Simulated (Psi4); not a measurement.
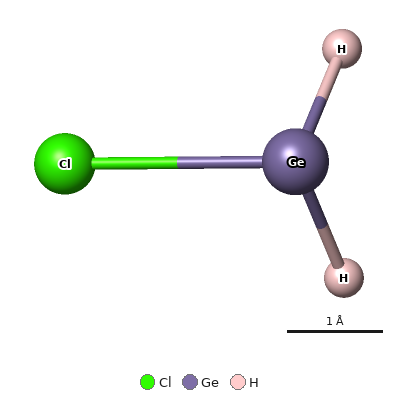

Figure 1. The structure as given in the input (ball-and-stick view, seen on its broad side). Sticks mark near contacts.

GeH$_{2}$Cl (charge −1): single-point calculation

GeH$_{2}$Cl, charge −1, SMILES [Cl][GeH2-], computed with CISD/pcseg-1, RHF, sfX2C (Psi4 1.11).

A bond length was changed on purpose from its optimised value.

### Output
```
Psi4 1.11 release

Relativistic analytic gradients are not implemented yet, re-routing to finite differences.

   => Loading Basis Set <=

    Name: PCSEG-1
    Role: ORBITAL
    Keyword: BASIS

         ---------------------------------------------------------
                                   SCF
                              RHF Reference
                        1 Threads,   1525 MiB Core
         ---------------------------------------------------------

  ==> Geometry <==

    Molecular point group: c1
    Full point group: C1

    Geometry (in Bohr), charge = -1, multiplicity = 1:

       Center              X                  Y                   Z               Mass
    ------------   -----------------  -----------------  -----------------  -----------------
         CL          -2.305477818651     1.667821160017     1.685944168303    34.968852682000
         GE           1.025122901349    -0.818945029983    -0.763261831697    73.921177761000
         H            1.243613031349     1.431076280017    -3.191673281697     1.007825032230
         H            3.560417261349     0.767309970017     0.677030728303     1.007825032230

  Running in c1 symmetry.

  Rotational constants: A =      2.76563  B =      0.10575  C =      0.10559 [cm^-1]
  Rotational constants: A =  82911.63759  B =   3170.22764  C =   3165.61087 [MHz]
  Nuclear repulsion =  137.903349183368960

  Charge       = -1
  Multiplicity = 1
  Electrons    = 52
  Nalpha       = 26
  Nbeta        = 26

  ==> Algorithm <==

  SCF Algorithm Type is PK.
  DIIS enabled.
  MOM disabled.
  Fractional occupation disabled.
  Guess Type is SAD.
  Energy threshold   = 1.00e-08
  Density threshold  = 1.00e-08
  Integral threshold = 1.00e-12

  ==> Primary Basis <==

  Basis Set: PCSEG-1
    Blend: PCSEG-1
    Number of shells: 25
    Number of basis functions: 55
    Number of Cartesian functions: 58
    Spherical Harmonics?: true
    Max angular momentum: 2

   => Loading Basis Set <=

    Name: (PCSEG-1 AUX)
    Role: DECON
    Keyword: BASIS_RELATIVISTIC

  ==> Integral Setup <==

  Using in-core PK algorithm.
   Calculation information:
      Number of atoms:                   4
      Number of AO shells:              25
      Number of primitives:             64
      Number of atomic orbitals:        58
      Number of basis functions:        55

      Integral cutoff                 1.00e-12
      Number of threads:                 1

  Performing in-core PK
  Using 2373140 doubles for integral storage.
  We computed 48084 shell quartets total.
  Whereas there are 52975 unique shell quartets.

  ==> DiskJK: Disk-Based J/K Matrices <==

    J tasked:                  Yes
    K tasked:                  Yes
    wK tasked:                  No
    Memory [MiB]:             1144
    Schwarz Cutoff:          1E-12

 OEINTS: Using relativistic (X2C) overlap, kinetic, and potential integrals.
         ------------------------------------------------------------
         Spin-Free X2C Integrals at the One-Electron Level (SFX2C-1e)
         ------------------------------------------------------------

  ==> X2C Options <==

    Computational Basis: PCSEG-1
    X2C Basis: (PCSEG-1 AUX)
    The X2C Hamiltonian will be computed in the X2C Basis

    Comparing only 55 out of 140 elements of H_Dirac

    The 1-norm of |H_X2C - H_Dirac| is: 488.395424735164

    WARNING: The X2C and Dirac Hamiltonians have substatially different eigenvalues!
             This is probably caused by the recontraction of the basis set.

  Minimum eigenvalue in the overlap matrix is 1.8289104173E-02.
  Reciprocal condition number of the overlap matrix is 5.1570577609E-03.
    Using symmetric orthogonalization.

  ==> Pre-Iterations <==

  SCF Guess: Superposition of Atomic Densities via on-the-fly atomic UHF (no occupation information).

   -------------------------
    Irrep   Nso     Nmo
   -------------------------
     A         55      55
   -------------------------
    Total      55      55
   -------------------------

  ==> Iterations <==

                        Total Energy        Delta E     RMS |[F,P]|

   @RHF iter SAD: -2549.17516513853525   -2.54918e+03   0.00000e+00
   @RHF iter   1: -2553.48997414671794   -4.31481e+00   1.91196e-02 ADIIS/DIIS
   @RHF iter   2: -2554.17075445812225   -6.80780e-01   6.96706e-03 ADIIS/DIIS
   @RHF iter   3: -2554.24781936113550   -7.70649e-02   6.77948e-04 ADIIS/DIIS
   @RHF iter   4: -2554.24953230417805   -1.71294e-03   2.18066e-04 ADIIS/DIIS
   @RHF iter   5: -2554.24973816569491   -2.05862e-04   6.22900e-05 DIIS
   @RHF iter   6: -2554.24976516037486   -2.69947e-05   1.96083e-05 DIIS
   @RHF iter   7: -2554.24976710792725   -1.94755e-06   4.55912e-06 DIIS
   @RHF iter   8: -2554.24976721077292   -1.02846e-07   9.73697e-07 DIIS
   @RHF iter   9: -2554.24976721558687   -4.81396e-09   1.73274e-07 DIIS
   @RHF iter  10: -2554.24976721578059   -1.93722e-10   3.96745e-08 DIIS
   @RHF iter  11: -2554.24976721579151   -1.09139e-11   1.00767e-08 DIIS
   @RHF iter  12: -2554.24976721579287   -1.36424e-12   2.90033e-09 DIIS
  Energy and wave function converged.

  ==> Post-Iterations <==

    Orbital Energies [Eh]
    ---------------------

    Doubly Occupied:

       1A   -409.705409     2A   -104.957124     3A    -53.257522
       4A    -46.596156     5A    -46.595260     6A    -46.594787
       7A    -10.371614     8A     -7.790425     9A     -7.789043
      10A     -7.788981    11A     -7.158519    12A     -5.077503
      13A     -5.073781    14A     -5.070974    15A     -1.459730
      16A     -1.456830    17A     -1.453457    18A     -1.451162
      19A     -1.447918    20A     -0.822527    21A     -0.463119
      22A     -0.249855    23A     -0.245085    24A     -0.229744
      25A     -0.201307    26A     -0.137067

    Virtual:

      27A      0.257692    28A      0.303917    29A      0.325369
      30A      0.599550    31A      0.609500    32A      0.625744
      33A      0.631525    34A      0.638005    35A      0.640756
      36A      0.680577    37A      0.769311    38A      0.783388
      39A      0.794989    40A      0.804622    41A      0.828809
      42A      0.999923    43A      1.061973    44A      1.073357
      45A      1.227839    46A      1.234235    47A      1.280003
      48A      1.281891    49A      1.457795    50A      2.322843
      51A      2.377265    52A      2.460398    53A      2.484547
      54A      2.672893    55A      2.683492

    Final Occupation by Irrep:
              A
    DOCC [    26 ]
    NA   [    26 ]
    NB   [    26 ]

  @RHF Final Energy: -2554.24976721579287

   => Energetics <=

    Nuclear Repulsion Energy =            137.9033491833689595
    One-Electron Energy =               -3837.4164296351927987
    Two-Electron Energy =                1145.2633132360306263
    Total Energy =                      -2554.2497672157933266

Computation Completed

Properties will be evaluated at   0.000000,   0.000000,   0.000000 [a0]

Properties computed using the SCF density matrix

 Multipole Moments:

 ------------------------------------------------------------------------------------
     Multipole            Electronic (a.u.)      Nuclear  (a.u.)        Total (a.u.)
 ------------------------------------------------------------------------------------

 L = 1.  Multiply by 2.5417464519 to convert [e a0] to [Debye]
 Dipole X            :          2.0956810           -1.5851598            0.5105212
 Dipole Y            :         -5.4069943            4.3451050           -1.0618893
 Dipole Z            :         -2.2180413            1.7220297           -0.4960116
 Magnitude           :                                                    1.2783850

 ------------------------------------------------------------------------------------

	total time  =          1 seconds =       0.02 minutes
   => Loading Basis Set <=

    Name: (PCSEG-1 AUX)
    Role: DECON
    Keyword: BASIS_RELATIVISTIC

 MINTS: Wrapper to libmints.

   Calculation information:
      Number of threads:                 1
      Number of atoms:                   4
      Number of AO shells:              25
      Number of SO shells:              25
      Number of primitives:             64
      Number of atomic orbitals:        58
      Number of basis functions:        55

      Number of irreps:                  1
      Integral cutoff                 1.00e-12
      Number of functions per irrep: [  55 ]

 OEINTS: Overlap, kinetic, potential, dipole, and quadrupole integrals
         stored in file 35.

      Computing two-electron integrals...done
      Computed 1019040 non-zero two-electron integrals.
        Stored in file 33.

        ==> Transform all two-electron integrals <==

	Presorting SO-basis two-electron integrals.
	Sorting File: SO Ints (nn|nn) nbuckets = 1
	Constructing frozen core operators
	Starting first half-transformation.
	Sorting half-transformed integrals.
	First half integral transformation complete.
	Starting second half-transformation.
	Two-electron integral transformation complete.

	total time  =          0 seconds =       0.00 minutes

        **********************************************************
        *                                                        *
        *                   CCSD Integral Sort                   *
        *                                                        *
        **********************************************************

        CC integral sort will use                      8.66 mb

        Number of (ab|cd) temporary files:                2
        Number of (ab|ci) temporary files:                3
        Starting temporary file number:                 270

        Initial sort........done.

        Sort (IJ|KL)........done.
        Sort (IJ|KA) 1/2....done.
        Sort (IJ|KA) 2/2....done.
        Sort (IA|JB)........done.
        Sort (IJ|AB)........done.
        Sort (IA|BC) 1/3....done.
        Sort (IA|BC) 2/3....done.
        Sort (IA|BC) 3/3....done.
        Sort (AB|CD) 1/2....done.
        Sort (AB|CD) 2/2....done.

	total time  =          0 seconds =       0.00 minutes

        *******************************************************
        *                                                     *
        *                        CISD                         *
        *      Singles Doubles Configuration Interaction      *
        *                                                     *
        *                                                     *
        *******************************************************

  ==> Input parameters <==

        Freeze core orbitals?                 yes
        Use frozen natural orbitals?           no
        r_convergence:                  1.000e-07
        e_convergence:                  1.000e-06
        Number of DIIS vectors:                 8
        Number of frozen core orbitals:        14
        Number of active occupied orbitals:    12
        Number of active virtual orbitals:     29
        Number of frozen virtual orbitals:      0

  ==> Memory <==

        available memory =                           1525.88 mb
        minimum memory requirements for QCISD =         2.80 mb
        (T) algorithm:                                  2.30 mb (low-memory)
        memory requirements for QCISD(T) =              2.30 mb

  ==> Define tiling <==

        v(ab,cd) diagrams will be evaluated in   1 blocks.
        v(ab,ci) diagrams will be evaluated in   1 blocks over ov2.
        v(ab,ci) diagrams will be evaluated in   1 blocks over ov.

  Allocate cpu memory (     5.03 mb).....done.
  Initialize cpu memory..................done.

  Begin CISD iterations

   Iter  DIIS          Energy       d(Energy)          |d(T)|     time
      0   0 1   -0.2413049064   -0.2413049064    0.2932597517        0
      1   1 1   -0.2426490019   -0.0013440955    0.0406855563        0
      2   2 1   -0.2473432198   -0.0046942179    0.0131193132        0
      3   3 1   -0.2477977226   -0.0004545028    0.0050878508        0
      4   4 1   -0.2478701396   -0.0000724170    0.0012242411        0
      5   5 1   -0.2478741436   -0.0000040040    0.0003883410        0
      6   6 1   -0.2478745862   -0.0000004426    0.0000960528        0
      7   7 1   -0.2478746121   -0.0000000259    0.0000275336        0
      8   8 1   -0.2478746143   -0.0000000022    0.0000072046        0
      9   8 2   -0.2478746144   -0.0000000001    0.0000020297        0
     10   8 3   -0.2478746145   -0.0000000000    0.0000005960        0
     11   8 4   -0.2478746145   -0.0000000000    0.0000001921        0
     12   8 5   -0.2478746145   -0.0000000000    0.0000000569        0

  CISD iterations converged!

  CISD variational energy:      -0.247874614456
  CISD transition energy:       -0.247874614004

        OS SCS-MP2 correlation energy:          -0.222190867683
        SS SCS-MP2 correlation energy:          -0.018715283342
        SCS-MP2 correlation energy:             -0.240906151025
      * SCS-MP2 total energy:                -2554.490673366818

        OS MP2 correlation energy:              -0.185159056403
        SS MP2 correlation energy:              -0.056145850025
        MP2 correlation energy:                 -0.241304906428
      * MP2 total energy:                    -2554.491072122221

        OS CISD correlation energy:             -0.197613146290
        SS CISD correlation energy:             -0.050261467714
        CISD correlation energy:                -0.247874614456
      * CISD total energy:                   -2554.497641830249

  Total time for CISD iterations:       0.11 s (user)
                                        0.11 s (system)
                                           0 s (total)

  Time per iteration:                   0.01 s (user)
                                        0.01 s (system)
                                        0.00 s (total)

	total time  =          0 seconds =       0.00 minutes

    Psi4 run time: 0:00:01.54
```

### File result.json
```
{
 "driver": "energy",
 "model": {
  "method": "cisd",
  "basis": "pcseg-1"
 },
 "success": true,
 "return_result": -2554.4976418302485,
 "properties": {
  "calcinfo_nbasis": 55,
  "calcinfo_nmo": 55,
  "calcinfo_nalpha": 26,
  "calcinfo_nbeta": 26,
  "calcinfo_natom": 4,
  "nuclear_repulsion_energy": 137.90334918336896,
  "return_energy": -2554.4976418302485,
  "scf_one_electron_energy": -3837.416429635193,
  "scf_two_electron_energy": 1145.2633132360306,
  "scf_dipole_moment": [0.5105212222314637, -1.0618892654526242, -0.4960115906747016],
  "scf_total_energy": -2554.249767215793,
  "scf_iterations": 12,
  "mp2_same_spin_correlation_energy": -0.056145850025383866,
  "mp2_opposite_spin_correlation_energy": -0.18515905640255922,
  "mp2_singles_energy": 0.0,
  "mp2_doubles_energy": -0.24130490642794308,
  "mp2_correlation_energy": -0.24130490642794308,
  "mp2_total_energy": -2554.491072122221
 }
}
```

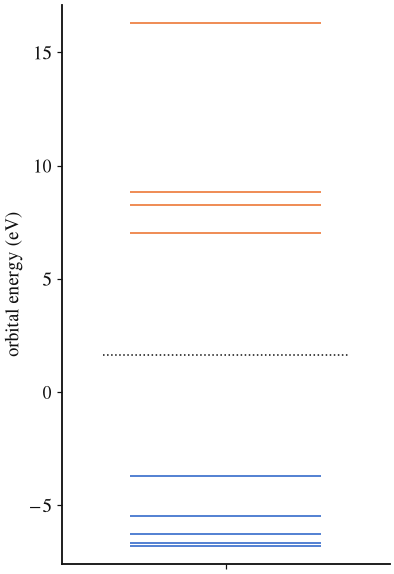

Figure 2. Orbital energies near the frontier (SCF reference); the dotted line parts filled from empty levels, and levels within 0.02 eV of each other stand side by side. Highest filled −3.73 eV, lowest empty 7.01 eV, 10.74 eV apart.

This output came from the following input.

### Input (input.json)
```
{
 "schema_name": "qcschema_input",
 "schema_version": 1,
 "molecule": {
  "schema_name": "qcschema_molecule",
  "schema_version": 2,
  "symbols": ["Cl", "Ge", "H", "H"],
  "geometry": [-3.26207925, 0.9625131, 2.13959327, 0.06852147, -1.52425309, -0.30961273, 0.2870116, 0.72576822, -2.73802418, 2.60381583, 0.06200191, 1.13067983],
  "molecular_charge": -1,
  "molecular_multiplicity": 1
 },
 "driver": "energy",
 "model": {
  "method": "cisd",
  "basis": "pcseg-1"
 },
 "keywords": {
  "scf_type": "pk",
  "freeze_core": true,
  "relativistic": "x2c"
 }
}
```

Run as:
```bash
psi4 --qcschema input.json -n 1 --memory 1600MB
```

### Key numbers

```csv
quantity,value
outcome,converged
total energy,−2554.497642 hartree
SCF energy,−2554.249767 hartree
MP2 energy,−2554.491072 hartree
correlation energy,−0.247875 hartree
basis functions,55
HOMO of the SCF reference,−3.73 eV
LUMO of the SCF reference,7.01 eV
hardware,"1 thread of Intel Xeon (Granite Rapids), 64 GiB of memory available, shared host"
wall time,2.4 s
peak memory,0.25 GiB
```
